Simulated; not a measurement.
# WSTe/WSTe (multilayer of trigonal-prismatic sheets): band gap by G0W0 on PBE

How far does one-shot GW move the PBE gap of WSTe/WSTe (multilayer of trigonal-prismatic sheets)?

Main program and level: unnamed code; PBE, then G0W0 on it, plane waves, PAW.

## Step 1: The structure

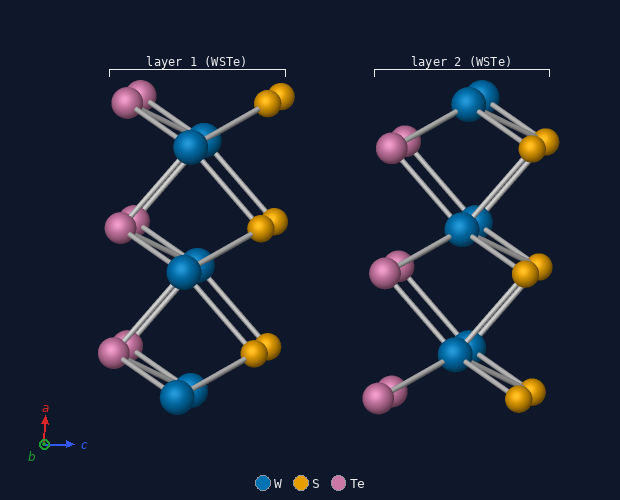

The starting structure, seen from the side, with the c axis across the page (tungsten blue, sulfur orange, tellurium pink). 3×2×1 cells are drawn.

The cell holds 6 atoms: 2 W, 2 S and 2 Te. Its edges and angles: a = 3.367 Å, b = 3.367 Å, c = 47.000 Å, α = 90.0°, β = 90.0°, γ = 120.0°. Regions: layer 1 (WSTe), 3 atoms (1 W, 1 S and 1 Te); layer 2 (WSTe), 3 atoms (1 W, 1 S and 1 Te). Vacuum lies along c.

Coordinates:

```cif
data_structure
_symmetry_space_group_name_H-M 'P 1'
_symmetry_Int_Tables_number 1
_cell_length_a 3.3675
_cell_length_b 3.3675
_cell_length_c 47.0000
_cell_angle_alpha 90.000
_cell_angle_beta 90.000
_cell_angle_gamma 120.000
_cell_volume 461.58
loop_
_atom_site_label
_atom_site_type_symbol
_atom_site_fract_x
_atom_site_fract_y
_atom_site_fract_z
_atom_site_occupancy
W1 W 0.33333 0.66667 0.43053 1
S2 S 0.66667 0.33333 0.46649 1
Te3 Te 0.66667 0.33333 0.39457 1
W4 W 0.66667 0.33333 0.56947 1
S5 S 0.33333 0.66667 0.60543 1
Te6 Te 0.33333 0.66667 0.53351 1
```

The start is a generated structure, not a measured one. At the settings of the band run the largest force is still 0.16 eV/Å. Spin-orbit coupling is left out unless a step names it. The Coulomb interaction is cut off across the vacuum.

## Step 2: Relaxing the structure

The structure is relaxed first.

This step: DFT, PBE-D3(BJ), plane waves, PAW; PAW set soft_1.

File input.yaml:

```yaml
crystal:
  lattice:
    - [3.3675, 0.0, 0.0]
    - [-1.68375, 2.9163405472, 0.0]
    - [0.0, 0.0, 47.0]
  atoms:
    - { symbol: W, position: [0.3333333333, 0.6666666667, 0.4305319149] }
    - { symbol: S, position: [0.6666666667, 0.3333333333, 0.4664893617] }
    - { symbol: Te, position: [0.6666666667, 0.3333333333, 0.3945744681] }
    - { symbol: W, position: [0.6666666667, 0.3333333333, 0.5694680851] }
    - { symbol: S, position: [0.3333333333, 0.6666666667, 0.6054255319] }
    - { symbol: Te, position: [0.3333333333, 0.6666666667, 0.5335106383] }
  periodic: [true, true, false]
kpoints:
  mp_grid: { grid: [9, 9, 1] }
hamiltonian:
  xc: pbe
  dispersion: d3bj
  pseudopotentials: { kind: paw, paw: { folder: soft_1 } }
scf:
  occupations: { method: fermi_dirac, width: 0.02 }
relax:
  f_tol: 0.01
  max_steps: 100
  cell: {}
```

Run with:

```console
$ dft run input.yaml --threads 4 --pin off --max-ram 17510MiB --backend cpu --events-out ev --progress --plain --runs-dir out
```

Numbers of over 12 decimals in the logs are rounded to 6 here.

The log of the run:

```text
Engine: dft, aarch64-unknown-linux-gnu
Pseudopotentials: kind: paw
Pseudopotential: W, paw, valence charge 14, recommended cutoff 420 eV (normal), soft_1/W.paw
Pseudopotential: S, paw, valence charge 6, recommended cutoff 420 eV (normal), soft_1/S.paw
Pseudopotential: Te, paw, valence charge 16, recommended cutoff 420 eV (normal), soft_1/Te.paw
Functional definition: PBE
  parameter kappa = 0.804
  parameter beta = 0.066725
  exchange = pbe_x(kappa = kappa, mu = beta*pi^2/3)
  correlation = pbe_c(beta = beta)
Crystal: 6 atoms, lattice volume = 461.577 Å³
Basis set: ecut = 420 eV, 9073 PW (Γ), exchange–correlation on 48×48×640 points (8 copies of the dense FFT grid, shifted against one another)
Bands: 44, of which v1, the nominal top of the filled ones, is band 36 counted from 1 (35 counted from 0)
Symmetry: 6 space group operations
Space group: P3m1 (ITA 156), of the structure as read, at distance tolerance 7.7e-5 Å
k-points: 12 of 81 (time reversal used)
Non-local potential: W, projectors of the file, l = 0: 3, l = 1: 2, l = 2: 2, l = 3: 1
Non-local potential: S, projectors of the file, l = 0: 2, l = 1: 2, l = 2: 1
Non-local potential: Te, projectors of the file, l = 0: 2, l = 1: 2, l = 2: 2, l = 3: 1
PAW form: soft (Blöchl's): semilocal exchange-correlation on the pseudo side does not see the compensation charge
PAW one-centre angular grid: W, 590 points (default); XC on 64 Gauss nodes
PAW one-centre angular grid: S, 110 points (default); XC on 64 Gauss nodes
PAW one-centre angular grid: Te, 590 points (default); XC on 64 Gauss nodes
Initial density: superposition of atomic densities (neutral atoms: chi_scale 0, normalization atom)
Initial wavefunctions: pseudopotential atomic-orbital guess
Functional: x = pbe(κ = 0.804, μ = 0.219515), c = pbe(β = 0.066725)
SCF iter   1: F=—  HF=-36540.188076 eV  |F-HF|=—  |Δ(HF+E_count)|=         —  Δρ=1.87e-2  dr2=3.96e0  ethr=3.10e-3  ⟨swp⟩=19.6  Hψ=4009  notcnv=0
preconditioner: auto → Resta (q_TF=auto, 2.002 Å⁻¹)  ε∞=2.7  [insulator: Δε(μ)=1.049 eV  Ē_g=7.993 eV  σ=0.020 eV  W_gap=1.00  n_scr=28 (ndim 8)  ℏωp=10.4 eV  f_vac=0.705  D(μ)=0.00/eV (n_scr^D=0)  ε∞_Penn≈2.7  vacuum switching on, ρ_ref=4.6e-3 e/Å³]
SCF iter   2: F=—  HF=-36540.115085 eV  |F-HF|=—  |Δ(HF+E_count)|=   7.30e-2  Δρ=1.60e-2  dr2=5.41e1  ethr=3.10e-3  ⟨swp⟩=5.2  Hψ=1204  notcnv=0  defer=22  recentre
preconditioner: auto → LDOS  [insulator: Δε(μ)=0.066 eV  Ē_g=7.682 eV  σ=0.020 eV  W_gap=0.61  n_scr=28 (ndim 8)  ℏωp=10.4 eV  f_vac=0.705  D(μ)=3.75/eV (n_scr^D=18)  ε∞_Penn≈2.8  β→1.0]
SCF iter   3: F=—  HF=-36539.778846 eV  |F-HF|=—  |Δ(HF+E_count)|=   3.36e-1  Δρ=1.36e-2  dr2=1.69e0  ethr=3.10e-3  ⟨swp⟩=4.1  Hψ=921  notcnv=0  defer=23
SCF iter   4: F=—  HF=-36539.792283 eV  |F-HF|=—  |Δ(HF+E_count)|=   1.34e-2  Δρ=7.93e-3  dr2=2.80e0  ethr=2.35e-3  ⟨swp⟩=3.7  Hψ=885  notcnv=0  defer=34
SCF iter   5: F=—  HF=-36539.525362 eV  |F-HF|=—  |Δ(HF+E_count)|=   2.67e-1  Δρ=3.04e-3  dr2=3.96e-1  ethr=2.35e-3  ⟨swp⟩=4.3  Hψ=921  notcnv=0  defer=34
SCF iter   6: F=—  HF=-36539.498358 eV  |F-HF|=—  |Δ(HF+E_count)|=   2.70e-2  Δρ=1.75e-3  dr2=2.76e-2  ethr=5.49e-4  ⟨swp⟩=3.9  Hψ=968  notcnv=0  defer=29
SCF iter   7: F=—  HF=-36539.499084 eV  |F-HF|=—  |Δ(HF+E_count)|=   7.27e-4  Δρ=1.05e-3  dr2=5.68e-3  ethr=3.84e-5  ⟨swp⟩=3.8  Hψ=1160  notcnv=0  defer=29
SCF iter   8: F=—  HF=-36539.499459 eV  |F-HF|=—  |Δ(HF+E_count)|=   3.75e-4  Δρ=4.00e-4  dr2=2.54e-3  ethr=7.88e-6  ⟨swp⟩=4.0  Hψ=1366  notcnv=0  defer=29
SCF iter   9: F=—  HF=-36539.499297 eV  |F-HF|=—  |Δ(HF+E_count)|=   1.62e-4  Δρ=2.02e-4  dr2=2.65e-4  ethr=3.53e-6  ⟨swp⟩=2.8  Hψ=740  notcnv=0  defer=29
SCF iter  10: F=—  HF=-36539.499262 eV  |F-HF|=—  |Δ(HF+E_count)|=   3.53e-5  Δρ=1.08e-4  dr2=4.98e-5  ethr=3.68e-7  ⟨swp⟩=3.8  Hψ=1218  notcnv=0  defer=29
SCF iter  11: F=—  HF=-36539.499190 eV  |F-HF|=—  |Δ(HF+E_count)|=   7.23e-5  Δρ=4.67e-5  dr2=1.05e-5  ethr=6.92e-8  ⟨swp⟩=3.5  Hψ=1067  notcnv=0  defer=29
SCF iter  12: F=—  HF=-36539.499198 eV  |F-HF|=—  |Δ(HF+E_count)|=   7.65e-6  Δρ=1.57e-5  dr2=7.58e-7  ethr=1.45e-8  ⟨swp⟩=2.8  Hψ=929  notcnv=0  defer=29
SCF iter  13: F=-36539.499199 eV  HF=-36539.499199 eV  |F-HF|=1.36e-7  |Δ(HF+E_count)|=   1.40e-6  Δρ=5.07e-6  dr2=9.36e-8  ethr=1.39e-10  ⟨swp⟩=6.0  Hψ=3012  notcnv=0
SCF 1 converged in 13 iterations: F = -36539.499199 eV  dr2 = 9.36e-8
  greatest PAW one-centre occupation: 0.999 electrons in one spin orbital (limit 2), on the W atom at site 3 (counted from 0), in its partial waves of l = 0
relax step   1: F+E_penalty+E_count = -36539.49919910 eV  Δ(F+E_penalty+E_count) = +0.000e0 eV  max|allowed force component| = 5.791e0 eV/Å  Δτ_max = 0.0000 Å  P = +1.498 N/m  Ω = 461.577 Å³  fix = [c, alpha, beta]  reactions: c +0.000 N/m  (13 SCF iters, dr2 threshold 1.00e-7 eV, accepted)
[... from here on, the SCF cycles and remarks between the steps are left out ...]
relax step   2: F+E_penalty+E_count = -36540.54619959 eV  Δ(F+E_penalty+E_count) = -1.047e0 eV  max|allowed force component| = 1.678e0 eV/Å  Δτ_max = 0.1989 Å  P = -5.031 N/m  Ω = 461.908 Å³  energy of the carried Pulay correction = -2.475e-5 eV  fix = [c, alpha, beta]  reactions: c -0.000 N/m  (18 SCF iters, dr2 threshold 6.00e-7 eV, accepted)
relax step   3: F+E_penalty+E_count = -36540.71798357 eV  Δ(F+E_penalty+E_count) = -1.718e-1 eV  max|allowed force component| = 5.559e-1 eV/Å  Δτ_max = 0.1234 Å  P = -1.005 N/m  Ω = 449.063 Å³  energy of the carried Pulay correction = +9.485e-4 eV  fix = [c, alpha, beta]  reactions: c -0.000 N/m  (11 SCF iters, dr2 threshold 6.00e-7 eV, accepted)
relax step   4: F+E_penalty+E_count = -36540.72635983 eV  Δ(F+E_penalty+E_count) = -8.376e-3 eV  max|allowed force component| = 3.547e-1 eV/Å  Δτ_max = 0.1898 Å  P = +0.976 N/m  Ω = 448.706 Å³  energy of the carried Pulay correction = +9.759e-4 eV  fix = [c, alpha, beta]  reactions: c +0.000 N/m  (10 SCF iters, dr2 threshold 6.00e-7 eV, accepted)
relax step   5: F+E_penalty+E_count = -36540.74265974 eV  Δ(F+E_penalty+E_count) = -1.630e-2 eV  max|allowed force component| = 3.117e-2 eV/Å  Δτ_max = 0.0800 Å  P = +0.182 N/m  Ω = 449.495 Å³  energy of the carried Pulay correction = +9.153e-4 eV  fix = [c, alpha, beta]  reactions: c +0.000 N/m  (10 SCF iters, dr2 threshold 6.00e-7 eV, accepted)
relax step   6: F+E_penalty+E_count = -36540.74346859 eV  Δ(F+E_penalty+E_count) = -8.088e-4 eV  max|allowed force component| = 7.899e-3 eV/Å  Δτ_max = 0.0443 Å  P = +0.004 N/m  Ω = 450.110 Å³  energy of the carried Pulay correction = +8.682e-4 eV  fix = [c, alpha, beta]  reactions: c +0.000 N/m  (10 SCF iters, dr2 threshold 6.07e-8 eV, accepted)
relax step   7: F+E_penalty+E_count = -36540.74372581 eV  Δ(F+E_penalty+E_count) = -2.572e-4 eV  max|allowed force component| = 1.879e-3 eV/Å  Δτ_max = 0.0156 Å  P = +0.003 N/m  Ω = 450.019 Å³  energy of the carried Pulay correction = +8.751e-4 eV  fix = [c, alpha, beta]  reactions: c +0.000 N/m  (13 SCF iters, accepted)
relax step   8: F+E_penalty+E_count = -36540.74285386 eV  Δ(F+E_penalty+E_count) = +8.720e-4 eV  max|allowed force component| = 2.060e-3 eV/Å  Δτ_max = 0.0000 Å  P = +0.001 N/m  Ω = 450.019 Å³  fix = [c, alpha, beta]  reactions: c +0.000 N/m  stress off target by 6.83e-4 N/m on what of the cell is left free  SCF on the basis re-selected at this cell (its energy is not comparable with the rows above)  (9 SCF iters)
basis re-selected at this cell: Δ(F+E_penalty+E_count) = +8.720e-4 eV, ΔP = -0.002 N/m vs the last step (what re-selecting the basis moved, of the pressure what is left beyond the Pulay correction that the steps carried, after the strain that the cell walked since its last selection, with what the two solves' SCF thresholds leave and, on support functions, any second-order correction that the steps lacked; it is no m [...]
SCF converged after 9 iterations
Free energy (F): -36540.742854 eV
Harris-Foulkes:  -36540.742854 eV  (|F-HF|=6.55e-11)
Internal energy: -36540.742665 eV  (E = F + TS)
E sigma→0 (E₀):  -36540.742759 eV
Entropy (-TS):   -0.000189 eV (-0.032 meV/atom)
Fermi energy:    -4.336914 eV
--- Per-component energies (eV) ---
  E_band       = -2038.118766
  E_kinetic    = 1403.197474
  E_local      = -382663.165494  (includes V_loc(G=0)·N_el)
  E_nonlocal   = 152.174749
  E_hartree    = 190520.650524
  E_xc         = -958.810793
  E_vxc        = -833.193889  (∫ρ·V_xc dr)
  E_paw        = -27716.799217  (= ΣΔE_a)
  E_vpaw       = -1138.432950  (= ΣTr[D̂ρ^β])
  E_aug_tail   = 0.000470  (compensation charges beyond the density's cutoff)
  E_ewald      = 182724.534954
  E_disp       = -2.525331  (pairwise vdW)
  E_smearing   = -0.000189  (= −TS)
  E_closure    = -0.000000  (closes the sum)
  Σ components = -36540.742854   (vs F -36540.742854, Δ=0.00e0)
--- Forces (eV/Å), atoms counted from 1 ---
  atom   1  W      0.00000000    -0.00000000    -0.00017172
  atom   2  S      0.00000000     0.00000000     0.00205993
  atom   3  Te    -0.00000000     0.00000000    -0.00028584
  atom   4  W      0.00000000     0.00000000    -0.00045606
  atom   5  S     -0.00000000     0.00000000     0.00038817
  atom   6  Te     0.00000000    -0.00000000    -0.00153426
  max |Σ_I F_I| component: 2.31e-7 eV/Å
--- 2D stress c σ (N/m, compression-positive) ---
        0.000683       0.000000       0.000000
        0.000000       0.000683       0.000000
        0.000000       0.000000       0.000000
  P = ½ c Tr σ = 0.0007 N/m
--- Relaxed structure (7 steps of the walk, 7 accepted, 1 SCFs on fresh bases) ---
  F+E_penalty+E_count = -36540.74285386 eV   max|allowed force component| = 2.060e-3 eV/Å   (the final SCF, on the basis selected at the relaxed cell)
  cell:  # Å, volume = 450.0194 Å³
    - [3.325075, 3.140111949955322e-18, 0]
    - [-1.662537, 2.879599, 0]
    - [0, 0, 47.0]
  atoms:
    - { symbol: W, position: [0.333333, 0.666667, 0.434140] }
    - { symbol: S, position: [0.666667, 0.333333, 0.465811] }
    - { symbol: Te, position: [0.666667, 0.333333, 0.393315] }
    - { symbol: W, position: [0.666667, 0.333333, 0.571977] }
    - { symbol: S, position: [0.333333, 0.666667, 0.603652] }
    - { symbol: Te, position: [0.333333, 0.666667, 0.531104] }
```

It took 53 s on 4 threads of Arm Neoverse V2, shared host; peak memory 0.86 GiB; 3.4 min of CPU time.

The steps of the relaxation:

| step | energy less that of the first step (eV) | largest force component (eV/Å) | volume (Å³) |
| --- | --- | --- | --- |
| 1 | 0.0000 | 5.7906 | 461.58 |
| 2 | -1.0470 | 1.6775 | 461.91 |
| 3 | -1.2188 | 0.5559 | 449.06 |
| 4 | -1.2272 | 0.3547 | 448.71 |
| 5 | -1.2435 | 0.0312 | 449.50 |
| 6 | -1.2443 | 0.0079 | 450.11 |
| 7 | -1.2445 | 0.0019 | 450.02 |
| 8* | -1.2437 | 0.0021 | 450.02 |

Relaxation steps marked * repeat the geometry before them on a plane-wave basis chosen anew for their cell, so energy and pressure can jump there.

The run keeps the 6 symmetry operations that it works with, so distortions that break them were not tested.

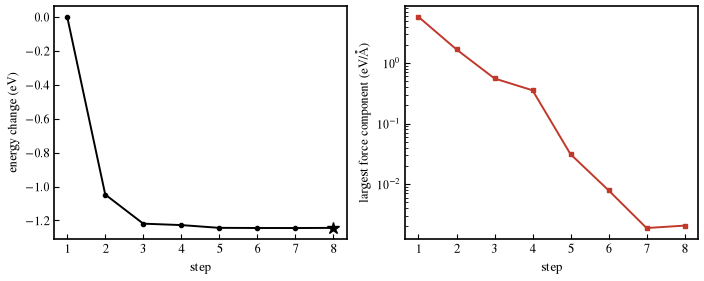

Energy and largest force along the relaxation. Stars mark steps on a basis chosen anew.

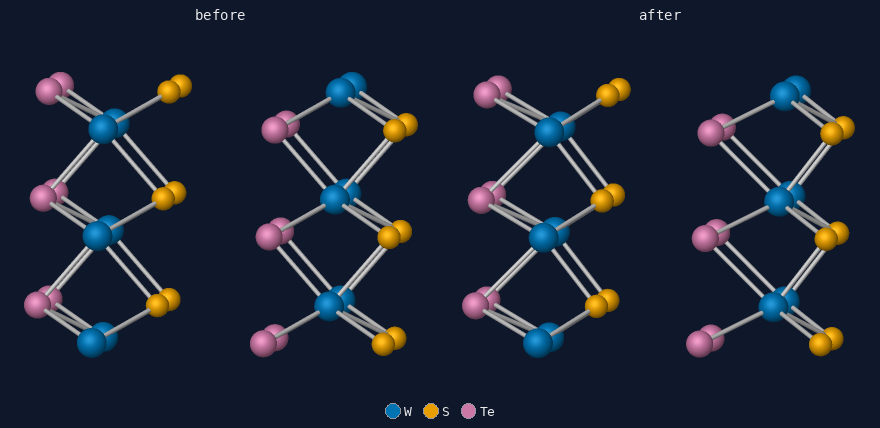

Before and after, at one scale.

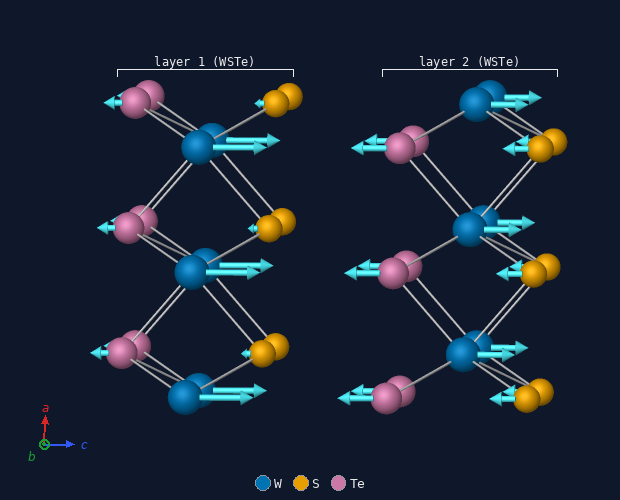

Displacements in the relaxation, exaggerated, measured against the changing cell; the longest in the cell stands for 0.17 Å. 3×2×1 cells are drawn.

```csv
cell as run,before,after,change
a (Å),3.367,3.325,-1.3 %
b (Å),3.367,3.325,-1.3 %
```

The atoms that moved most (Å, along periodic axes as changes of fractional coordinates times the final cell, across vacuum about the mean position):

```
atom     dx     dy      dz  length
  W1  0.000  0.000   0.170   0.170
  W4  0.000  0.000   0.118   0.118
 Te6  0.000  0.000  -0.113   0.113
  S5  0.000  0.000  -0.083   0.083
 Te3  0.000  0.000  -0.059   0.059
  S2  0.000  0.000  -0.032   0.032
```

The relaxed structure:

```xyz
6
Lattice="3.3251 0.0000 0.0000 -1.6625 2.8796 0.0000 0.0000 0.0000 47.0000" Properties=species:S:1:pos:R:3
W     0.0000    1.9197   20.4046
S     1.6625    0.9599   21.8931
Te    1.6625    0.9599   18.4858
W     1.6625    0.9599   26.8829
S     0.0000    1.9197   28.3716
Te    0.0000    1.9197   24.9619
```

[end of part 1 of 3]

[Paths, hosts, dates, memory and timing lines, banners, echoed tables and standing remarks are left out of the program output.]

[Logs are printed without paths, hosts, clocks, repeated set-up lines and the standing remarks that a program may print on its own settings, such as how far it seeks lower states.]

[Runs of the session that timed out or met a known fault of the program may be left out.]

[Cells called generated may have been cut or substituted from an entry of the Crystallography Open Database or the Materials Project.]

[Hosts, paths, dates, database ids (printed as entryN), source tags and the programs' standing remarks are cut or masked in the printed files.]
